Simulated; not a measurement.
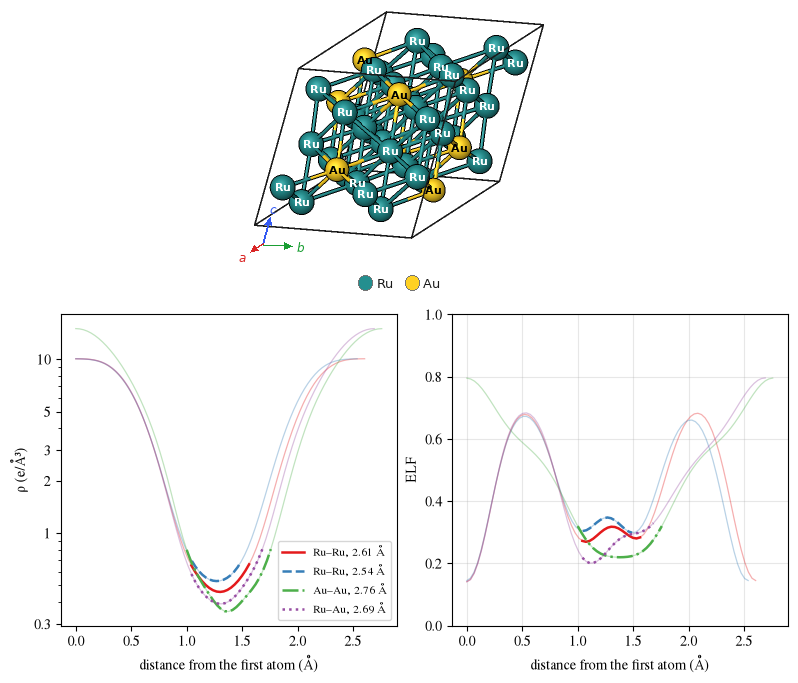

Figure 1: Ru4Au. Valence electron density and ELF along straight lines between neighbouring atoms. Thin, pale parts lie inside the atomic spheres. The structure is drawn too.

Space group C2/c; a generated structure, not necessarily the stable one; not relaxed (largest force 0.3 eV/Å); computed without spin polarisation.

Level of theory: DFT r2SCAN, scalar-relativistic, plane waves, PAW.

In a PAW calculation such maps are meaningful between the atoms, not at the nuclei.

Input

```
crystal:
  lattice:
    - [-5.788263, 3.85062, 1.923647]
    - [5.788325, 3.85069, -1.923604]
    - [-1.926257, -3.850703, -5.761283]
  atoms:
    - { symbol: Ru, position: [0.0543866493, 0.3521031837, 0.9146001362] }
    - { symbol: Ru, position: [0.1151980093, 0.7156144265, 0.799878102] }
    - { symbol: Ru, position: [0.5448444027, 0.8508986277, 0.9021053404] }
    - { symbol: Ru, position: [0.1483185725, 0.0430323728, 0.6976844259] }
    - { symbol: Ru, position: [0.2065764049, 0.4019725436, 0.5906131152] }
    - { symbol: Ru, position: [0.2418846449, 0.7472501852, 0.5092096986] }
    - { symbol: Ru, position: [0.5893585408, 0.1897409837, 0.79991806] }
    - { symbol: Ru, position: [0.6370428683, 0.5400891641, 0.6852297239] }
    - { symbol: Ru, position: [0.3001263546, 0.1061948892, 0.4021120264] }
    - { symbol: Ru, position: [0.3332182228, 0.4335950051, 0.2999189458] }
    - { symbol: Ru, position: [0.3940645277, 0.7971197622, 0.1852034184] }
    - { symbol: Ru, position: [0.0108818751, 0.0162326533, 0.0092163951] }
    - { symbol: Ru, position: [0.8113955608, 0.609111411, 0.4145676101] }
    - { symbol: Ru, position: [0.8590920882, 0.9594747384, 0.2999044269] }
    - { symbol: Ru, position: [0.4375561089, 0.1329662467, 0.0905974616] }
    - { symbol: Ru, position: [0.9035794371, 0.2982996238, 0.1977064363] }
    - { symbol: Au, position: [0.6948808437, 0.8947938475, 0.5974045492] }
    - { symbol: Au, position: [0.753557266, 0.254411605, 0.5024156333] }
    - { symbol: Au, position: [0.4969166125, 0.4977786205, 0.0024105581] }
    - { symbol: Au, position: [0.9515334949, 0.6514353309, 0.0974135786] }
basis:
  ecutwfc: 500
kpoints:
  mp_grid: { grid: [5, 5, 5] }
hamiltonian:
  xc: r2scan
scf:
  occupations: { method: gaussian, width: 0.1 }
  n_extra_bands: 10
output:
  forces: true
  stress: true
  eigenvalues: true
  populations: true
  dos:
    method: { smearing: { sigma: 0.1, scheme: gaussian } }
    projected: true
    de: 0.02
  write_density: true
  write_potential: true
  elf: true
  volumetric_format: npy
```

Run with:

```sh
dft run input.yaml --threads 4 --pin off --max-ram 9216MiB --backend cpu --events-out ev --progress --plain --runs-dir out
```

Below, planes, directions and counts refer to the conventional cell (a = 12.15 Å, b = 7.70 Å, c = 8.60 Å, α = 90.00°, β = 134.83°, γ = 90.00°).

Question: What can be read from the curves?

Answer: Ru–Ru (2.61 Å): ρ is about 0.46 e/Å³ halfway; the ELF is about 0.30 at the midpoint.
Ru–Ru (2.54 Å): the density is about 0.53 e/Å³ at the midpoint; the ELF is about 0.35 at the midpoint.
Au–Au (2.76 Å): ρ is about 0.35 e/Å³ halfway; the ELF is about 0.20 at the midpoint: no shared electron pair shows on this line.
Ru–Au (2.69 Å): the density is about 0.4 e/Å³ at the midpoint; the ELF is about 0.25 at the midpoint; no shared electron pair shows on this line.

The r2SCAN single point behind this (20 atoms in its input) took 8 min on 4 threads of Arm Neoverse V1, with a peak memory of 3.9 GiB. The host was shared with other jobs. The program was a development build.
